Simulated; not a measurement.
**C: single-point calculation**

The run: single-point calculation of C (Fm-3m, 1 atom in the cell). Method and program: DFT, PBEsol, all-electron LAPW, Ueff = 4 eV on C f.

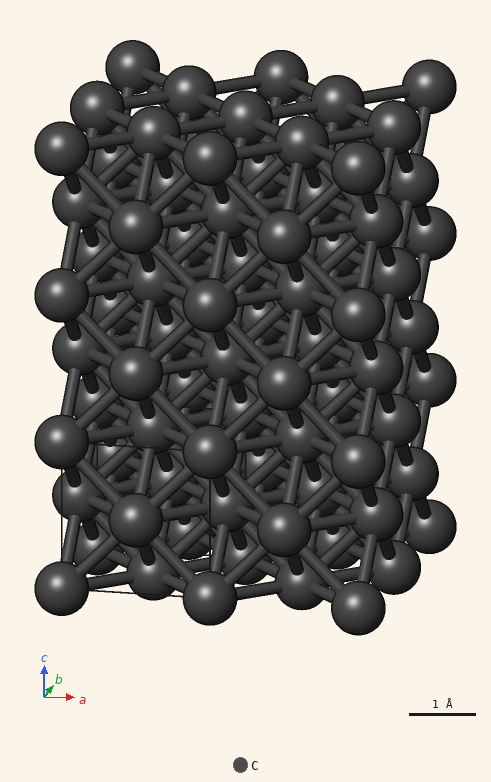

The input geometry (ball-and-stick view of the cell 4 times as large as that of the calculation, set on its symmetry axes, repeated 2 × 2 × 3, seen slightly off an axis). An atom can appear more than once, as a periodic image.

### Outcome

- outcome: refused by the program
- space group (tolerance 0.01 Å): Fm-3m (225)
- hardware: 1 thread of Arm Neoverse V1, 112 GiB of memory available, shared host

### What went wrong

This input holds a deliberate fault: a U on a shell that isn't there (`hamiltonian.hubbard`). The program refused the input: “invalid value for `hamiltonian.pseudopotentials.projection_atoms`: `1s2 2s2 2p2 4f0` of C: PBE doesn't bind the shell 4f of the free atom, whose level lies at +1.13 eV. Type another configuration”

### The input
```yaml
crystal:
  lattice:
    - [0.0, 1.1638176674, 1.1638176674]
    - [1.1638176674, 0.0, 1.1638176674]
    - [1.1638176674, 1.1638176674, 0.0]
  atoms:
    - { symbol: C, position: [0.0, 0.0, 0.0] }
kpoints:
  mp_grid: { grid: [24, 24, 24] }
  band_path:
    path:
      - [0.0, 0.0, 0.0]
      - [0.5, 0.0, 0.5]
      - [0.625, 0.25, 0.625]
      - [0.375, 0.375, 0.75]
      - [0.0, 0.0, 0.0]
      - [0.5, 0.5, 0.5]
      - [0.5, 0.25, 0.75]
      - [0.5, 0.0, 0.5]
    npoints: 8
scf:
  occupations: { method: fermi_dirac, width: 0.08 }
  max_iter: 75
hamiltonian:
  xc: pbesol
  pseudopotentials: { kind: all_electron, lapw: { basis_error: 0.001 } }
  hubbard: { sites: [{ species: C, l: f, u_eff: 4.0 }] }
output:
  forces: true
  stress: true
  eigenvalues: true
  populations: true
```

Launched with:
```bash
dft run input.yaml --threads 1 --pin off --max-ram 2048MiB --backend cpu --events-out ev --progress --plain --runs-dir out
```

### Output
```
Error: invalid value for `hamiltonian.pseudopotentials.projection_atoms`: `1s2 2s2 2p2 4f0` of C: PBE doesn't bind the shell 4f of the free atom, whose level lies at +1.13 eV. Type another configuration
```

The run behind this lasted 0.12 s of wall time on one thread of Arm Neoverse V1. The machine was shared, so the time is rough. The program was a development build.
